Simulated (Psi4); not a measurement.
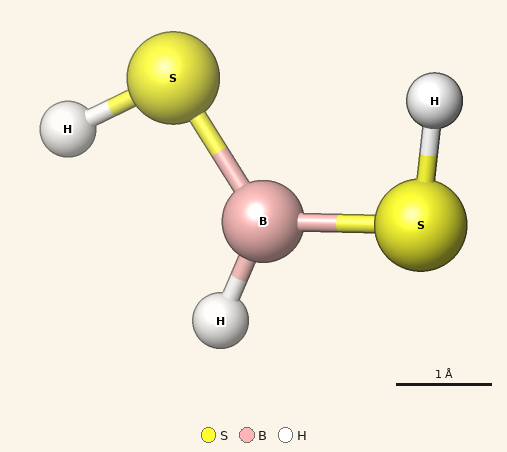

Fig. 1: The input geometry (ball-and-stick view, seen at a tilt).

BH₃S₂: excited-state calculation

The run: excited-state calculation of BH₃S₂, SMILES SBS. Method and program: TDHF/6-31+G*, RHF (Psi4 1.11).

The geometry comes from this level: PBE0-D4/def2-TZVP.

The input (bh3s2.dat):
```
memory 1.6 GB

molecule mol {
  0 1
  S
  B 1 R2
  S 2 R3 1 A3
  H 1 R4 2 A4 3 D4
  H 2 R5 1 A5 4 D5
  H 3 R6 2 A6 5 D6

  R2 = 1.783338
  R3 = 1.786666
  A3 = 122.46316
  R4 = 1.34552
  A4 = 98.92875
  D4 = 0.00031
  R5 = 1.189849
  A5 = 116.17792
  D5 = 179.99663
  R6 = 1.342489
  A6 = 97.25842
  D6 = -0.01636
  units angstrom
  symmetry c1
}

set basis 6-31+G*
set scf_type df
set tdscf_states 10
set tdscf_tda false

energy('td-scf')
```

Hardware: 1 thread of Intel Xeon (Granite Rapids), 128 GiB of memory available, shared host.

Launch command:
```bash
psi4 -i bh3s2.dat -o bh3s2.out -n 1
```

Output:
```
Psi4 1.11 release

   => Loading Basis Set <=

    Name: 6-31+G*
    Role: ORBITAL
    Keyword: BASIS

         ---------------------------------------------------------
                                   SCF
                              RHF Reference
                        1 Threads,   1525 MiB Core
         ---------------------------------------------------------

  ==> Geometry <==

    Molecular point group: c1
    Full point group: C1

    Geometry (in Angstrom), charge = 0, multiplicity = 1:

       Center              X                  Y                   Z               Mass
    ------------   -----------------  -----------------  -----------------  -----------------
         S           -0.000006869978     0.633567860671    -1.454475879988    31.972071174400
         B           -0.000006869978     0.633567860671     0.328862120012    11.009305360000
         S           -0.000006869978    -0.873907892740     1.287867984663    31.972071174400
         H           -0.000014061724    -0.695647276608    -1.663308801667     1.007825032230
         H            0.000061713083     1.701372197014     0.853775958069     1.007825032230
         H            0.000463279160    -0.302203431764     2.502540987319     1.007825032230

  Running in c1 symmetry.

  Rotational constants: A =      1.25676  B =      0.10314  C =      0.09532 [cm^-1]
  Rotational constants: A =  37676.83794  B =   3092.03638  C =   2857.52687 [MHz]
  Nuclear repulsion =  119.768714019494794

  Charge       = 0
  Multiplicity = 1
  Electrons    = 40
  Nalpha       = 20
  Nbeta        = 20

  ==> Algorithm <==

  SCF Algorithm Type is DF.
  DIIS enabled.
  MOM disabled.
  Fractional occupation disabled.
  Guess Type is SAD.
  Energy threshold   = 1.00e-06
  Density threshold  = 1.00e-06
  Integral threshold = 1.00e-12

  ==> Primary Basis <==

  Basis Set: 6-31+G*
    Blend: 6-31+G*
    Number of shells: 34
    Number of basis functions: 71
    Number of Cartesian functions: 71
    Spherical Harmonics?: false
    Max angular momentum: 2

   => Loading Basis Set <=

    Name: (6-31+G* AUX)
    Role: JKFIT
    Keyword: DF_BASIS_SCF

  ==> Integral Setup <==

  DFHelper Memory: AOs need 0.021 GiB; user supplied 1.118 GiB.
  SCF_SUBTYPE=INCORE selected. In-core MEM_DF algorithm will be used.
  Using in-core AOs.

  ==> MemDFJK: Density-Fitted J/K Matrices <==

    J tasked:                   Yes
    K tasked:                   Yes
    wK tasked:                   No
    Memory [MiB]:              1144
    Algorithm:                 Core
    Schwarz Cutoff:           1E-12
    Mask sparsity (%):       1.1506
    Fitting Condition:        1E-10

   => Auxiliary Basis Set <=

  Basis Set: (6-31+G* AUX)
    Blend: HEAVY-AUG-CC-PVDZ-JKFIT
    Number of shells: 135
    Number of basis functions: 476
    Number of Cartesian functions: 476
    Spherical Harmonics?: false
    Max angular momentum: 3

  Minimum eigenvalue in the overlap matrix is 1.3242096395E-03.
  Reciprocal condition number of the overlap matrix is 1.6768857338E-04.
    Using symmetric orthogonalization.

  ==> Pre-Iterations <==

  SCF Guess: Superposition of Atomic Densities via on-the-fly atomic UHF (no occupation information).

   -------------------------
    Irrep   Nso     Nmo
   -------------------------
     A         71      71
   -------------------------
    Total      71      71
   -------------------------

  ==> Iterations <==

                           Total Energy        Delta E     RMS |[F,P]|

   @DF-RHF iter SAD:  -821.02273240719535   -8.21023e+02   0.00000e+00
   @DF-RHF iter   1:  -821.44736682170731   -4.24634e-01   3.40616e-03 DIIS/ADIIS
   @DF-RHF iter   2:  -821.49882127184549   -5.14545e-02   1.11985e-03 DIIS/ADIIS
   @DF-RHF iter   3:  -821.50384070556493   -5.01943e-03   3.43130e-04 DIIS/ADIIS
   @DF-RHF iter   4:  -821.50478807117429   -9.47366e-04   1.14102e-04 DIIS/ADIIS
   @DF-RHF iter   5:  -821.50487438570860   -8.63145e-05   3.30178e-05 DIIS
   @DF-RHF iter   6:  -821.50488560452789   -1.12188e-05   9.93372e-06 DIIS
   @DF-RHF iter   7:  -821.50488656703055   -9.62503e-07   2.51132e-06 DIIS
   @DF-RHF iter   8:  -821.50488663507701   -6.80465e-08   4.93914e-07 DIIS
  Energy and wave function converged.

  ==> Post-Iterations <==

    Orbital Energies [Eh]
    ---------------------

    Doubly Occupied:

       1A    -91.957989     2A    -91.954833     3A     -8.971957
       4A     -8.968665     5A     -7.659368     6A     -6.655013
       7A     -6.653283     8A     -6.651954     9A     -6.651704
      10A     -6.649890    11A     -6.648621    12A     -1.024487
      13A     -0.974878    14A     -0.683227    15A     -0.605106
      16A     -0.547018    17A     -0.471724    18A     -0.458439
      19A     -0.438566    20A     -0.376292

    Virtual:

      21A      0.051334    22A      0.064144    23A      0.072219
      24A      0.080970    25A      0.111672    26A      0.117251
      27A      0.118240    28A      0.130084    29A      0.138743
      30A      0.150022    31A      0.156653    32A      0.166223
      33A      0.198318    34A      0.231828    35A      0.232915
      36A      0.290589    37A      0.317568    38A      0.349244
      39A      0.577377    40A      0.596299    41A      0.654690
      42A      0.679042    43A      0.683749    44A      0.699031
      45A      0.700032    46A      0.737635    47A      0.757179
      48A      0.782887    49A      0.805927    50A      0.912060
      51A      0.914157    52A      0.995651    53A      0.997679
      54A      1.015187    55A      1.017648    56A      1.068654
      57A      1.107362    58A      1.138841    59A      1.256648
      60A      1.304526    61A      1.335266    62A      1.491469
      63A      1.493581    64A      1.603919    65A      1.737661
      66A      1.971198    67A      2.107444    68A      2.177843
      69A      3.809939    70A      4.333804    71A      4.352844

    Final Occupation by Irrep:
              A
    DOCC [    20 ]
    NA   [    20 ]
    NB   [    20 ]

  @DF-RHF Final Energy:  -821.50488663507701

   => Energetics <=

    Nuclear Repulsion Energy =            119.7687140194947943
    One-Electron Energy =               -1372.5412426273458095
    Two-Electron Energy =                 431.2676419727739585
    Total Energy =                       -821.5048866350770140

Computation Completed

Properties will be evaluated at   0.000000,   0.000000,   0.000000 [a0]

Properties computed using the SCF density matrix

 Multipole Moments:

 ------------------------------------------------------------------------------------
     Multipole            Electronic (a.u.)      Nuclear  (a.u.)        Total (a.u.)
 ------------------------------------------------------------------------------------

 L = 1.  Multiply by 2.5417464519 to convert [e a0] to [Debye]
 Dipole X            :         -0.0003564            0.0004852            0.0001288
 Dipole Y            :         -0.0948082            0.0489822           -0.0458260
 Dipole Z            :         -0.8513861            1.2691257            0.4177396
 Magnitude           :                                                    0.4202457

 ------------------------------------------------------------------------------------

	total time  =          1 seconds =       0.02 minutes

******************************************************************************************
**********                               WARNING                                **********
**********       The names of excited state variables changed between 1.5       **********
**********     and 1.6. For a quick solution, remove the symmetry specifier     **********
**********   from the variable name. For full details, see 'Notes on Psivars'   **********
**********                        in the documentation.                         **********
******************************************************************************************

         ---------------------------------------------------------
                         TDSCF excitation energies
         ---------------------------------------------------------

  ==> Options <==

     Residual threshold  : 1.0000e-04
     Initial guess       : denominators
     Reference           : RHF
     Solver type         : RPA (Hamiltonian)

  ==> Requested Excitations <==

      10 singlet states with A symmetry

  ==> Seeking the lowest 10 singlet states with A symmetry

                        Generalized Hamiltonian Solver

  ==> Options <==

    Max number of iterations        = 60
    Eigenvector tolerance           = 1.0000e-04
    Max number of expansion vectors = 2000

  => Iterations <=
                              Max[D[value]]     Max[|R|]   # vectors
  HamiltonianSolver iter   1:   3.45373e-01  2.56966e-01     40
  HamiltonianSolver iter   2:   3.03648e-02  9.11795e-02     60
  HamiltonianSolver iter   3:   9.23321e-03  1.01461e-01     80
  HamiltonianSolver iter   4:   3.04207e-03  2.50776e-02    100
  HamiltonianSolver iter   5:   1.77854e-04  7.39010e-03    120
  HamiltonianSolver iter   6:   1.18931e-05  2.61767e-03    140
  HamiltonianSolver iter   7:   9.91305e-07  7.22348e-04    152
  HamiltonianSolver iter   8:   5.88151e-08  2.02041e-04    158
  HamiltonianSolver iter   9:   2.88188e-09  6.26449e-05    162      Converged

******************************************************************************************
**********                               WARNING                                **********
**********  Length-gauge rotatory strengths are **NOT** gauge-origin invariant  **********
******************************************************************************************

                                    Excitation Energy         Total Energy        Oscillator Strength             Rotatory Strength
     #   Sym: GS->ES (Trans)        au              eV              au          au (length)    au (velocity)    au (length)    au (velocity)
    ---- -------------------- --------------- --------------- --------------- --------------- --------------- --------------- ---------------
     1        A->A (1 A)       0.24737         6.73119        -821.25752       0.0001          0.0000         -0.0002         -0.0002
     2        A->A (1 A)       0.25569         6.95780        -821.24919       0.2569          0.1876          0.0005          0.0005
     3        A->A (1 A)       0.26304         7.15758        -821.24185       0.0243          0.0486         -0.0001         -0.0001
     4        A->A (1 A)       0.28449         7.74135        -821.22040       0.0018          0.0033         -0.0000         -0.0000
     5        A->A (1 A)       0.28806         7.83841        -821.21683       0.0010          0.0015         -0.0002         -0.0002
     6        A->A (1 A)       0.29878         8.13012        -821.20611       0.0163          0.0150          0.0002          0.0001
     7        A->A (1 A)       0.30095         8.18928        -821.20394       0.0672          0.0482         -0.0000         -0.0000
     8        A->A (1 A)       0.30721         8.35950        -821.19768       0.0544          0.0323         -0.0002         -0.0002
     9        A->A (1 A)       0.31661         8.61534        -821.18828       0.0176          0.0222          0.0000          0.0000
     10       A->A (1 A)       0.32184         8.75777        -821.18304       0.0351          0.0306          0.0000          0.0000

Contributing excitations and de-excitations
Only contributions with abs(coeff) > 1.00e-01 will be printed:

Excited State    1 (1 A):   0.24737 au   184.19 nm f = 0.0001
  Sums of squares: Xssq =  1.001211e+00; Yssq =  1.210803e-03; Xssq - Yssq =  1.000000e+00
     19a  ->  22a     0.185854 ( 3.454%)
     19a  ->  33a     0.247234 ( 6.112%)
     19a  ->  35a     0.116803 ( 1.364%)
     20a  ->  21a     0.596053 (35.528%)
     20a  ->  22a     0.124453 ( 1.549%)
     20a  ->  24a     0.101913 ( 1.039%)
     20a  ->  26a     0.233225 ( 5.439%)
     20a  ->  27a    -0.176234 ( 3.106%)
     20a  ->  28a     0.148196 ( 2.196%)
     20a  ->  30a     0.580793 (33.732%)

Excited State    2 (1 A):   0.25569 au   178.19 nm f = 0.2569
  Sums of squares: Xssq =  1.004564e+00; Yssq =  4.563841e-03; Xssq - Yssq =  1.000000e+00
     20a  ->  23a     0.784830 (61.596%)
     20a  ->  25a     0.507149 (25.720%)
     20a  ->  32a     0.302610 ( 9.157%)

Excited State    3 (1 A):   0.26304 au   173.22 nm f = 0.0243
  Sums of squares: Xssq =  1.001241e+00; Yssq =  1.240823e-03; Xssq - Yssq =  1.000000e+00
     19a  ->  21a    -0.291264 ( 8.483%)
     19a  ->  28a    -0.108778 ( 1.183%)
     19a  ->  30a    -0.388828 (15.119%)
     20a  ->  21a     0.203457 ( 4.139%)
     20a  ->  22a    -0.509679 (25.977%)
     20a  ->  24a     0.102617 ( 1.053%)
     20a  ->  27a     0.297276 ( 8.837%)
     20a  ->  28a    -0.187137 ( 3.502%)
     20a  ->  33a    -0.469592 (22.052%)
     20a  ->  34a     0.156788 ( 2.458%)

Excited State    4 (1 A):   0.28449 au   160.16 nm f = 0.0018
  Sums of squares: Xssq =  1.000760e+00; Yssq =  7.598940e-04; Xssq - Yssq =  1.000000e+00
     19a  ->  22a    -0.151107 ( 2.283%)
     19a  ->  24a    -0.104898 ( 1.100%)
     19a  ->  26a    -0.214126 ( 4.585%)
     19a  ->  30a    -0.152197 ( 2.316%)
     19a  ->  34a    -0.125488 ( 1.575%)
     19a  ->  35a     0.111657 ( 1.247%)
     20a  ->  21a    -0.622332 (38.730%)
     20a  ->  22a    -0.185115 ( 3.427%)
     20a  ->  24a     0.312286 ( 9.752%)
     20a  ->  26a     0.179803 ( 3.233%)
     20a  ->  27a    -0.216140 ( 4.672%)
     20a  ->  30a     0.300425 ( 9.026%)
     20a  ->  35a    -0.331150 (10.966%)

Excited State    5 (1 A):   0.28806 au   158.18 nm f = 0.0010
  Sums of squares: Xssq =  1.003196e+00; Yssq =  3.195940e-03; Xssq - Yssq =  1.000000e+00
     15a  ->  23a    -0.140443 ( 1.972%)
     15a  ->  25a    -0.113534 ( 1.289%)
     17a  ->  23a    -0.247542 ( 6.128%)
     17a  ->  25a    -0.169600 ( 2.876%)
     17a  ->  32a    -0.136439 ( 1.862%)
     18a  ->  23a     0.680516 (46.310%)
     18a  ->  25a     0.443296 (19.651%)
     18a  ->  32a     0.368290 (13.564%)

Excited State    6 (1 A):   0.29878 au   152.50 nm f = 0.0163
  Sums of squares: Xssq =  1.002516e+00; Yssq =  2.516113e-03; Xssq - Yssq =  1.000000e+00
     16a  ->  23a     0.235277 ( 5.536%)
     16a  ->  25a     0.177899 ( 3.165%)
     16a  ->  32a     0.158348 ( 2.507%)
     17a  ->  23a    -0.574028 (32.951%)
     17a  ->  25a    -0.388847 (15.120%)
     17a  ->  32a    -0.312284 ( 9.752%)
     18a  ->  23a    -0.245150 ( 6.010%)
     18a  ->  25a    -0.156132 ( 2.438%)
     18a  ->  32a    -0.133487 ( 1.782%)
     19a  ->  27a     0.120232 ( 1.446%)
     20a  ->  22a     0.239807 ( 5.751%)
     20a  ->  26a     0.119632 ( 1.431%)
     20a  ->  27a     0.212171 ( 4.502%)
     20a  ->  34a     0.100743 ( 1.015%)
     20a  ->  36a     0.129577 ( 1.679%)

Excited State    7 (1 A):   0.30095 au   151.40 nm f = 0.0672
  Sums of squares: Xssq =  1.001396e+00; Yssq =  1.395742e-03; Xssq - Yssq =  1.000000e+00
     17a  ->  23a     0.267353 ( 7.148%)
     17a  ->  25a     0.166163 ( 2.761%)
     17a  ->  32a     0.155750 ( 2.426%)
     18a  ->  23a     0.102231 ( 1.045%)
     19a  ->  21a     0.239659 ( 5.744%)
     19a  ->  26a    -0.124431 ( 1.548%)
     19a  ->  27a     0.273330 ( 7.471%)
     19a  ->  30a    -0.197826 ( 3.914%)
     19a  ->  33a    -0.107352 ( 1.152%)
     19a  ->  35a     0.146885 ( 2.158%)
     20a  ->  22a     0.555287 (30.834%)
     20a  ->  24a     0.141575 ( 2.004%)
     20a  ->  26a     0.306301 ( 9.382%)
     20a  ->  27a     0.214062 ( 4.582%)
     20a  ->  28a    -0.116741 ( 1.363%)
     20a  ->  33a    -0.125766 ( 1.582%)
     20a  ->  34a     0.227630 ( 5.182%)
     20a  ->  36a     0.137650 ( 1.895%)
     20a  ->  37a    -0.120256 ( 1.446%)

Excited State    8 (1 A):   0.30721 au   148.32 nm f = 0.0544
  Sums of squares: Xssq =  1.004428e+00; Yssq =  4.427894e-03; Xssq - Yssq =  1.000000e+00
     19a  ->  23a    -0.769466 (59.208%)
     19a  ->  25a    -0.457123 (20.896%)
     19a  ->  32a    -0.329678 (10.869%)

Excited State    9 (1 A):   0.31661 au   143.91 nm f = 0.0176
  Sums of squares: Xssq =  1.000267e+00; Yssq =  2.668633e-04; Xssq - Yssq =  1.000000e+00
     19a  ->  21a     0.136249 ( 1.856%)
     19a  ->  22a     0.179468 ( 3.221%)
     19a  ->  24a     0.113763 ( 1.294%)
     19a  ->  27a    -0.120485 ( 1.452%)
     19a  ->  30a     0.143396 ( 2.056%)
     19a  ->  31a     0.119854 ( 1.436%)
     20a  ->  21a     0.100581 ( 1.012%)
     20a  ->  24a     0.780398 (60.902%)
     20a  ->  26a    -0.353621 (12.505%)
     20a  ->  27a     0.136623 ( 1.867%)
     20a  ->  28a    -0.273603 ( 7.486%)
     20a  ->  33a     0.119418 ( 1.426%)

Excited State   10 (1 A):   0.32184 au   141.57 nm f = 0.0351
  Sums of squares: Xssq =  1.000546e+00; Yssq =  5.461890e-04; Xssq - Yssq =  1.000000e+00
     18a  ->  21a     0.192359 ( 3.700%)
     19a  ->  29a     0.190548 ( 3.631%)
     20a  ->  23a     0.499132 (24.913%)
     20a  ->  25a    -0.792591 (62.820%)

******************************************************************************************
**********                               WARNING                                **********
**********       The names of excited state variables changed between 1.5       **********
**********     and 1.6. For a quick solution, remove the symmetry specifier     **********
**********   from the variable name. For full details, see 'Notes on Psivars'   **********
**********                        in the documentation.                         **********
******************************************************************************************

    Psi4 run time: 0:00:02.56
```

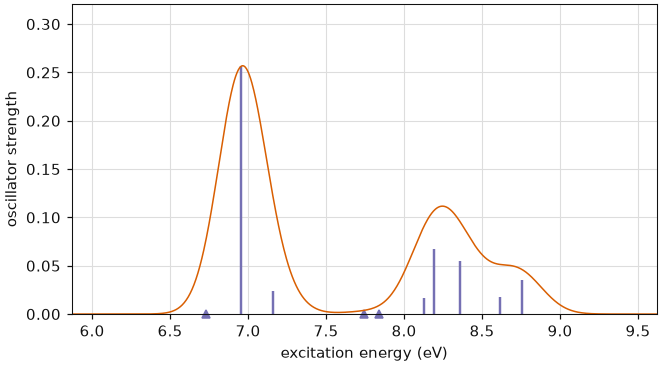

Fig. 2: Computed excitations as sticks (degenerate states added up, dark ones marked on the axis), with a Gaussian envelope of 0.35 eV full width at half maximum, scaled to the tallest. Of the 10 states the lowest lies at 6.73 eV (f = 0.000); the strongest line is at 6.96 eV, or 178 nm (f = 0.257).

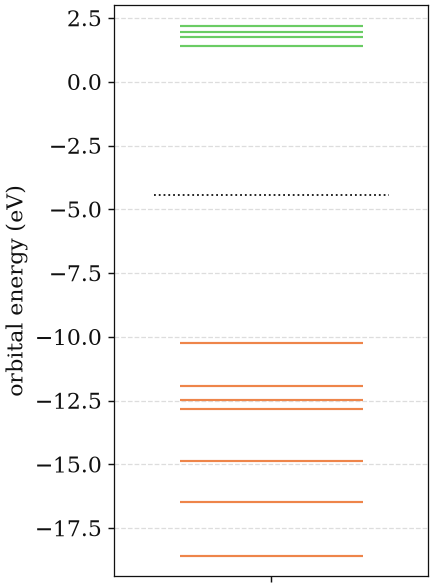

Fig. 3: Orbital energies near the frontier; the dotted line parts filled from empty levels, and levels within 0.02 eV of each other stand side by side. Highest filled −10.24 eV, lowest empty 1.40 eV, 11.64 eV apart.

Results in brief:

| quantity | value |
| --- | --- |
| outcome | converged |
| total energy | −821.504887 hartree |
| basis functions | 71 |
| HOMO | −10.24 eV |
| LUMO | 1.40 eV |
| dipole moment | 1.07 D |
| lowest excitation | 6.73 eV |
| wall time | 3.6 s |
| peak memory | 0.24 GiB |
